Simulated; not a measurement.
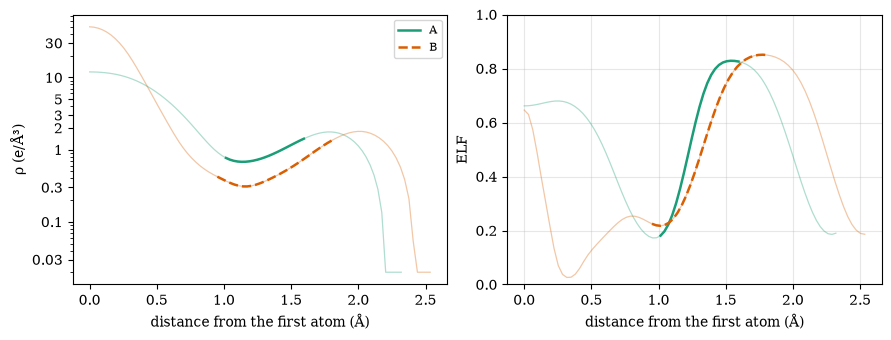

Figure. Ga$_{2}$PtCl$_{4}$. Valence pseudo-density and ELF along straight lines between neighbouring atoms. Thin, pale parts lie inside the atomic spheres.

Space group Amm2; a cell that goes back to a database of computed crystals (as listed there, or changed since), not necessarily the ambient phase; a generated structure, not necessarily the stable one.

All numbers below come from an electronic-structure code, DFT PBE, scalar-relativistic, plane waves, PAW.

In a PAW calculation such maps are meaningful between the atoms, not at the nuclei.

Q: Which curve belongs to which contact (Ga–Cl and Pt–Cl)? The first atom named is at distance zero.

A: Curve A: Pt–Cl (2.32 Å): ρ is about 0.68 e/Å³ halfway; the ELF peaks at about 0.85 in the valence shell of Cl, 0.8 Å from its nucleus, and is about 0.35 at the midpoint. Curve B: Ga–Cl (2.53 Å): the density is about 0.34 e/Å³ at the midpoint; the ELF peaks at about 0.85 in the valence shell of Cl, 0.8 Å from its nucleus, and drops to about 0.20 between the two atoms (no localised pair shows between them).

Timing: the PBE cell relaxation behind this (7 atoms in its input) took 5.7 min on one thread of AMD EPYC 9R45 (Zen 5), with a peak memory of 0.77 GiB. The command was `dft run input.yaml --threads 1 --pin off --max-ram 2560MiB --backend cpu --events-out ev --progress --plain --runs-dir out`. The host was shared, so the time is rough. The program was a development build.
